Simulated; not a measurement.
This input was run:

```
crystal:
  lattice:
    - [4.997031414, 0.0287329307, 0.0]
    - [-2.4736322592, 4.3131896827, 0.0]
    - [0.0, 0.0, 5.9976977314]
  atoms:
    - { symbol: Pb, position: [0.331847969, 0.6667022779, -0.0640643973] }
    - { symbol: Pb, position: [0.668152031, 0.3332977221, 0.4359356027] }
    - { symbol: S, position: [0.3334095472, 0.6666821057, 0.4390643973] }
    - { symbol: S, position: [0.6665904528, 0.3333178943, 0.9390643973] }
kpoints:
  mp_grid: { grid: [6, 6, 4] }
  band_path:
    path:
      - [0.0, 0.0, 0.0]
      - [0.5, 0.0, 0.0]
      - [0.3333333333, 0.3333333333, 0.0]
      - [0.0, 0.0, 0.5]
      - [0.5, 0.0, 0.5]
      - [0.3333333333, 0.3333333333, 0.5]
    npoints: 1
hamiltonian:
  xc: pbe
scf:
  occupations: { method: fermi_dirac, width: 0.02 }
  n_extra_bands: 5
output:
  forces: true
  stress: true
  eigenvalues: true
```

Predict the main features of the density of states.

There is a gap; over the k points computed it is 1.42 eV (direct among those points). The upper group of valence states starts about 4.5 eV under the valence-band top (which lies at −0.7 eV on this axis), with a gap beneath it; it holds about 12 electrons a cell.

Spin-orbit coupling is left out, which matters for Pb.

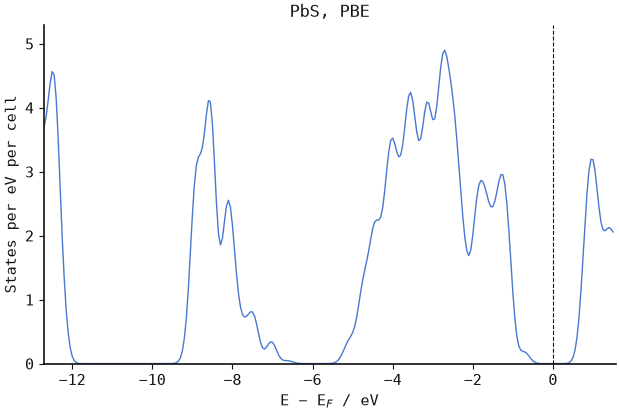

Density of states. Energies are counted from the Fermi level. The curve is built from the levels of the k mesh with Gaussians 0.3 eV wide, which also blur the band edges.

The PBE single point behind this (4 atoms in its input) needed 6.8 s of wall time on 4 threads (processor not recorded). The program was a development build.
